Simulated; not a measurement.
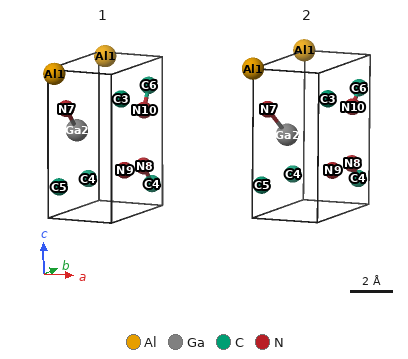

Two geometries of a crystal of AlGaC4N4 (a generated structure, set up in P1) (coarse preliminary run), drawn at one scale. One is the start of a relaxation, the other its converged end. The picture is a ball-and-stick view of the cell of the calculation, seen slightly off an axis.

Level of theory: DFT PBE, scalar-relativistic, plane waves, PAW. (plane-wave cutoff 420 eV; k-point mesh 6 × 4 × 4; occupations gaussian; smearing width 0.2 eV; no spin polarisation; cell and atoms relaxed; force threshold 0.025 eV/Å; at most 60 steps)

> Which geometry has the lower energy?

Structure 2 is the relaxed one. Al1 moves most relative to the cell: 0.41 Å roughly along [−3 0 1]. By element the largest moves are Al 0.41 Å, Ga 0.35 Å, N 0.30 Å, C 0.28 Å. The volume changes by +6.6 %, with a 3.229 → 3.333 Å (+3.2 %), b 7.054 → 7.245 Å (+2.7 %), c 7.210 → 7.250 Å (+0.5 %), β 91.9° → 90.7°, γ 88.7° → 89.5°. Some distances before and after: C3–N7 0.896 → 1.170 Å, C4–N8 1.351 → 1.170 Å, Al1–C6 1.836 → 2.008 Å, Ga2–N10 1.859 → 2.013 Å. Among the angles between lasting bonds that change: Al1–C3–N7 141.1° → 178.8°, Al1–C6–N10 150.8° → 178.8°, C5–Al1–C6 153.7° → 179.5°. The space group stays P1 (No. 1). Over 11 accepted moves (13 points after the start) the energy falls by 1116 meV per atom. Largest force component: 61 eV/Å at the start, 0.0063 eV/Å at the end. Pressure: 15.77 GPa at the start and 0.02 GPa at the end. The SCF was repeated twice at an unchanged geometry on a basis and grid sized afresh for the cell, which shifted the energy by 2.8 meV per atom at most.

Limits of the set-up: layers or molecules are held without a dispersion correction, so their spacing is unreliable.

Cost: the PBE cell relaxation behind this (10 atoms in its input) took 5.6 min of wall time on one thread of Intel Xeon Platinum 8375C (Ice Lake), with a peak memory of 0.62 GiB. Command: `dft run input.yaml --threads 1 --pin off --max-ram 2560MiB --backend cpu --events-out ev --progress --plain --runs-dir out`. The host was shared, and the program was a development build.
